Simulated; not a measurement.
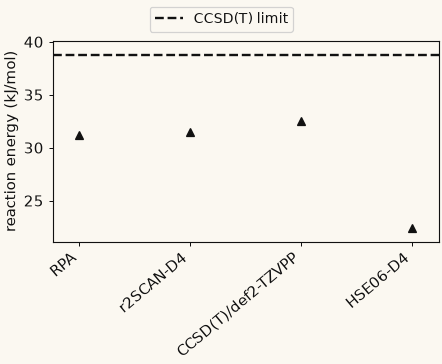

Electronic reaction energy of InSi₂H₇O₂ ([SiH3][O][InH][O][SiH3]) + H₂ ([H][H]) → InSiH₅O ([SiH3][O][InH2]) + SiH₄O (O[SiH3]) (SMILES in brackets) at several levels (functionals in def2-TZVPP unless a basis is named), isolated molecules at PBE0-D4 triple-zeta geometries, minima by their frequencies, no zero-point or thermal terms. The line is frozen-core CCSD(T) at the basis limit (MP2 extrapolated from triple and quadruple zeta, plus CCSD(T) less MP2 in a smaller set). RPA holds a correlation term that converges slowly with the basis, so part of the distance to the limit is basis error. The distance of CCSD(T)/def2-TZVPP to the limit includes basis error. Core potentials past Kr. The limit lies 6.2 kJ/mol from CCSD(T)/def2-TZVPP, so the line itself is uncertain by a part of that.

**What range do the values span, the line included?**

From 22.4 kJ/mol (HSE06-D4) to 38.8 kJ/mol (CCSD(T) limit).

**What do zero-point energy and temperature add?**

Zero-point change 12.8 kJ/mol; at 298.15 K and 1 bar the CCSD(T) limit plus thermal terms gives an enthalpy of reaction of 46.3 and a free energy of 33.5 kJ/mol (harmonic PBE0-D4 modes, ideal gas).

Note: outer-core shells are correlated without core-valence functions, which makes the correlated values less sure; spin-orbit coupling is left out, and with In it can shift these values; one conformer of each flexible molecule.
